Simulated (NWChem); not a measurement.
# the pair KBr···C2H3F: a chain of runs

We compute a single-point energy (singlet C2H3BrFK, PBE0/STO-3G), then the energy (singlet KBr, PBE0/STO-3G), then a single-point energy (singlet C2H3F, PBE0/STO-3G), then the energy (singlet KBr, PBE0/STO-3G), then the energy (singlet C2H3F, PBE0/STO-3G) of C2H3BrFK and its partners. 

The results are computed with NWChem 7.3.0.

## Step 1: The structure to begin with

C2H3BrFK: 8 atoms, total charge 0, spin state singlet. The two molecules were placed rigidly side by side, at 1 times their contact distance; the pair isn't optimised.

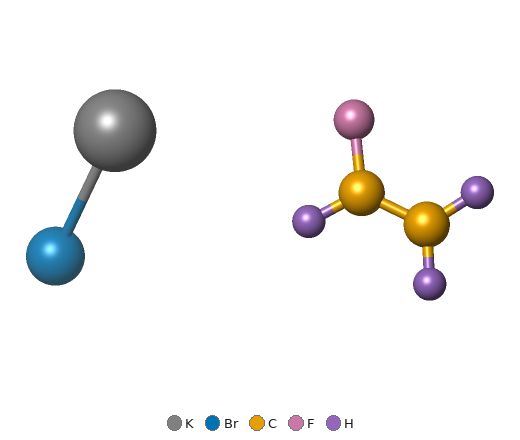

The structure, seen from a chosen angle (potassium grey, bromine blue, carbon amber, fluorine pink, hydrogen purple).

## Step 2: A single-point energy at PBE0/STO-3G (run 1)

File work.nw:

```
start work
title "C2H3BrFK"
memory total 2200 mb

geometry units angstroms noautosym nocenter noautoz
  K     1.212250   -0.429600    0.611350
  Br   -1.212250    0.429600   -0.611350
  C     0.158670   -6.227100    1.592430
  C     0.597010   -4.995820    1.434640
  F     1.888050   -4.717190    1.232030
  H     0.830240   -7.075380    1.564810
  H    -0.896890   -6.395220    1.753470
  H    -0.013860   -4.100060    1.450220
end

basis spherical bse
  * library STO-3G
end

dft
  xc pbe0
  grid fine
  convergence energy 1e-08
  maxiter 100
  mulliken
  print low
end

task dft energy
```

Started as:

```console
$ nwchem work.nw > work.out
```

What it wrote:

```text
[...]
 d= 0,ls=0.0,diis     1  -3314.5922170871 -3.62D+03  5.12D-02  5.10D-01     0.6
[...]
 d= 0,ls=0.0,diis     8  -3314.7088073683 -8.79D-09  1.00D-06  1.02D-09     3.4
         Total DFT energy =    -3314.708807368300
      One electron energy =    -5244.136808411423
           Coulomb energy =     1767.559367516766
    Exchange-Corr. energy =     -147.551724051123
 Nuclear repulsion energy =      309.420357577479
[...]
      Total Density - Mulliken Population Analysis
     ---------------------------------------------
    Atom       Charge   Shell Charges
 -----------   ------   -------------------------------------------------------
    1 K   19    18.60   2.00  1.99  5.98  2.00  5.41  0.42  0.80
    2 Br  35    35.40   2.00  2.00  6.00  2.00  5.99  1.98  5.43 10.00
    3 C    6     6.21   1.99  1.16  3.06
    4 C    6     5.98   1.99  1.14  2.85
    5 F    9     9.08   2.00  1.95  5.13
    6 H    1     0.91   0.91
    7 H    1     0.91   0.91
    8 H    1     0.92   0.92
[...]
```

Wall time 4.2 s (1 thread of Intel Xeon 6975P-C (Granite Rapids), shared host); peak memory 0.12 GiB.

## Step 3: KBr: a single-point energy at PBE0/STO-3G (run 2)

File calc.nw:

```
START calc
TITLE "BrK"
memory total 2200 mb
GEOMETRY units angstroms noautosym nocenter noautoz
  K        1.212250      -0.429600       0.611350
  Br      -1.212250       0.429600      -0.611350
END
BASIS spherical bse
  * library STO-3G
END
DFT
  xc pbe0
  grid fine
  convergence energy 1e-08
  maxiter 100
  mulliken
  print low
END
TASK dft energy
```

Started as:

```console
$ nwchem calc.nw > calc.out
```

What it wrote:

```text
[...]
 d= 0,ls=0.0,diis     1  -3139.4175294615 -3.26D+03  7.22D-02  1.10D-01     0.3
[...]
 d= 0,ls=0.0,diis     7  -3139.4631608825 -8.87D-11  1.35D-07  7.74D-13     1.0
         Total DFT energy =    -3139.463160882523
      One electron energy =    -4632.518719340478
           Coulomb energy =     1494.713955273189
    Exchange-Corr. energy =     -125.217389792597
 Nuclear repulsion energy =      123.558992977363
[...]
      Total Density - Mulliken Population Analysis
     ---------------------------------------------
    Atom       Charge   Shell Charges
 -----------   ------   -------------------------------------------------------
    1 K   19    18.60   2.00  1.99  5.98  2.00  5.41  0.42  0.79
    2 Br  35    35.40   2.00  2.00  6.00  2.00  5.99  1.98  5.43 10.00
[...]
```

It took 1.6 s on 1 thread of Intel Xeon 6975P-C (Granite Rapids), shared host; peak memory 0.11 GiB.

## Step 4: C2H3F: a single-point energy at PBE0/STO-3G (run 3)

File run.nw:

```
start run
title "C2H3F"
memory total 2200 mb

geometry noautosym nocenter noautoz
 C        0.158670      -6.227100       1.592430
 C        0.597010      -4.995820       1.434640
 F        1.888050      -4.717190       1.232030
 H        0.830240      -7.075380       1.564810
 H       -0.896890      -6.395220       1.753470
 H       -0.013860      -4.100060       1.450220
end

basis "ao basis" spherical bse
 C library STO-3G
 F library STO-3G
 H library STO-3G
end

dft
 xc pbe0
 grid fine
 convergence energy 1e-08
 maxiter 100
 mulliken
 noprint "final vectors analysis"
end

task dft energy
```

Started as:

```console
$ nwchem run.nw > run.out
```

What it wrote:

```text
[...]
          Wavefunction type:  closed shell.
          No. of atoms     :     6
          No. of electrons :    24
[...]
          Charge           :     0
          Spin multiplicity:     1
[...]
          AO basis - number of functions:    18
[...]
              XC Information
              --------------
                         PBE0 Method XC Functional
                     Hartree-Fock (Exact) Exchange  0.250
          PerdewBurkeErnzerhof Exchange Functional  0.750
            Perdew 1991 LDA Correlation Functional  1.000 local
           PerdewBurkeErnz. Correlation Functional  1.000 non-local
[...]
 d= 0,ls=0.0,diis     1   -175.1728385816 -2.43D+02  6.85D-02  4.02D-01     0.2
[...]
 d= 0,ls=0.0,diis     8   -175.2449073284 -8.09D-10  2.81D-07  1.01D-11     1.1
         Total DFT energy =     -175.244907328447
      One electron energy =     -375.858858306679
           Coulomb energy =      155.152134730495
    Exchange-Corr. energy =      -22.331424865106
 Nuclear repulsion energy =       67.793241112842
[...]
      Total Density - Mulliken Population Analysis
     ---------------------------------------------
    Atom       Charge   Shell Charges
 -----------   ------   -------------------------------------------------------
    1 C    6     6.22   1.99  1.16  3.07
    2 C    6     5.98   1.99  1.14  2.85
    3 F    9     9.07   2.00  1.95  5.12
    4 H    1     0.91   0.91
    5 H    1     0.91   0.91
    6 H    1     0.91   0.91
[...]
```

It took 1.8 s on 1 thread of Intel Xeon 6975P-C (Granite Rapids), shared host; peak memory 0.11 GiB.

## Step 5: KBr among ghost functions: a single-point energy at PBE0/STO-3G (with ghost functions) (run 4)

File nw.nw:

```
start nw
title "BrK PBE0"
memory 2200 mb
charge 0

geometry units angstrom noautosym nocenter noautoz
 K        1.212250      -0.429600       0.611350
 Br      -1.212250       0.429600      -0.611350
 bqC      0.158670    -6.227100     1.592430
 bqC      0.597010    -4.995820     1.434640
 bqF      1.888050    -4.717190     1.232030
 bqH      0.830240    -7.075380     1.564810
 bqH     -0.896890    -6.395220     1.753470
 bqH     -0.013860    -4.100060     1.450220
end

basis spherical bse
 K library STO-3G
 Br library STO-3G
 bqC library C STO-3G
 bqF library F STO-3G
 bqH library H STO-3G
end

dft
 xc pbe0
 grid fine
 convergence energy 1e-08
 maxiter 100
 mulliken
 print low
end

task dft energy
```

Started as:

```console
$ nwchem nw.nw > nw.out
```

What it wrote:

```text
[...]
 d= 0,ls=0.0,diis     1  -3139.4176028887 -3.26D+03  4.57D-02  1.10D-01     0.5
[...]
 d= 0,ls=0.0,diis     7  -3139.4632709912 -1.14D-10  9.40D-08  7.45D-13     2.3
         Total DFT energy =    -3139.463270991197
      One electron energy =    -4632.514201652326
           Coulomb energy =     1494.709177131678
    Exchange-Corr. energy =     -125.217239447912
 Nuclear repulsion energy =      123.558992977363
[...]
      Total Density - Mulliken Population Analysis
     ---------------------------------------------
    Atom       Charge   Shell Charges
 -----------   ------   -------------------------------------------------------
    1 K   19    18.60   2.00  1.99  5.98  2.00  5.41  0.42  0.79
    2 Br  35    35.40   2.00  2.00  6.00  2.00  5.99  1.98  5.43 10.00
    3 X    0     0.00   0.00  0.00  0.00
    4 X    0     0.00   0.00  0.00  0.00
    5 X    0     0.00   0.00  0.00  0.00
    6 X    0     0.00   0.00
    7 X    0     0.00   0.00
    8 X    0     0.00   0.00
[...]
```

It took 2.9 s on 1 thread of Intel Xeon 6975P-C (Granite Rapids), shared host; peak memory 0.12 GiB.

## Step 6: C2H3F among ghost functions: the energy at PBE0/STO-3G (with ghost functions) (run 5)

File c2h3f.nw:

```
start c2h3f
memory total 2200 mb

geometry noautosym nocenter noautoz
 C        0.158670      -6.227100       1.592430
 C        0.597010      -4.995820       1.434640
 F        1.888050      -4.717190       1.232030
 H        0.830240      -7.075380       1.564810
 H       -0.896890      -6.395220       1.753470
 H       -0.013860      -4.100060       1.450220
 bqK      1.212250    -0.429600     0.611350
 bqBr    -1.212250     0.429600    -0.611350
end

basis spherical bse
 C library STO-3G
 F library STO-3G
 H library STO-3G
 bqK library K STO-3G
 bqBr library Br STO-3G
end

dft
 xc pbe0
 grid fine
 convergence energy 1e-08
 iterations 100
 mulliken
 print low
end

task dft energy
```

Started as:

```console
$ nwchem c2h3f.nw > c2h3f.out
```

What it wrote:

```text
[...]
 d= 0,ls=0.0,diis     1   -175.1730205183 -2.43D+02  2.52D-02  4.03D-01     0.7
[...]
 d= 0,ls=0.0,diis     8   -175.2451354692 -8.17D-10  1.03D-07  1.02D-11     2.9
         Total DFT energy =     -175.245135469206
      One electron energy =     -375.853471928838
           Coulomb energy =      155.145788754158
    Exchange-Corr. energy =      -22.330693407367
 Nuclear repulsion energy =       67.793241112842
[...]
      Total Density - Mulliken Population Analysis
     ---------------------------------------------
    Atom       Charge   Shell Charges
 -----------   ------   -------------------------------------------------------
    1 C    6     6.22   1.99  1.16  3.07
    2 C    6     5.98   1.99  1.14  2.85
    3 F    9     9.07   2.00  1.95  5.12
    4 H    1     0.91   0.91
    5 H    1     0.91   0.91
    6 H    1     0.91   0.91
    7 X    0     0.00  -0.00  0.00 -0.00 -0.00 -0.00  0.00  0.00
    8 X    0    -0.00  -0.00 -0.00 -0.00 -0.00 -0.00 -0.00 -0.00 -0.00
[...]
```

It took 3.6 s on 1 thread of Intel Xeon 6975P-C (Granite Rapids), shared host; peak memory 0.12 GiB.

## Step 7: Summary of results

| quantity | value |
| --- | --- |
| run 1, PBE0/STO-3G: total energy | -3314.70881 Eh |
| KBr: total energy | -3139.46316 Eh |
| C2H3F: total energy | -175.24491 Eh |
| C2H3F: dipole moment | 0.50 D |
| KBr among ghost functions: total energy | -3139.46327 Eh |
| C2H3F among ghost functions: total energy | -175.24514 Eh |
| interaction energy of the rigid parts KBr and C2H3F (parts in their own basis; closest atoms 3.96 Å apart) | -0.020 eV |
| interaction energy of the rigid parts KBr and C2H3F (parts in the whole basis, counterpoise; closest atoms 3.96 Å apart) | -0.011 eV |

In words: The interaction energy of the rigid parts KBr and C2H3F (parts in their own basis; closest atoms 3.96 Å apart) is −0.02 eV (−0.5 kcal/mol): the parts attract. Without counterpoise this holds the superposition error of the basis. The interaction energy of the rigid parts KBr and C2H3F (parts in the whole basis, counterpoise; closest atoms 3.96 Å apart) is −0.01 eV (−0.3 kcal/mol). The basis-set superposition error is 0.9 kJ/mol. Mulliken charges (C2H3F) run from -0.22 on C1 to +0.09 on H4.
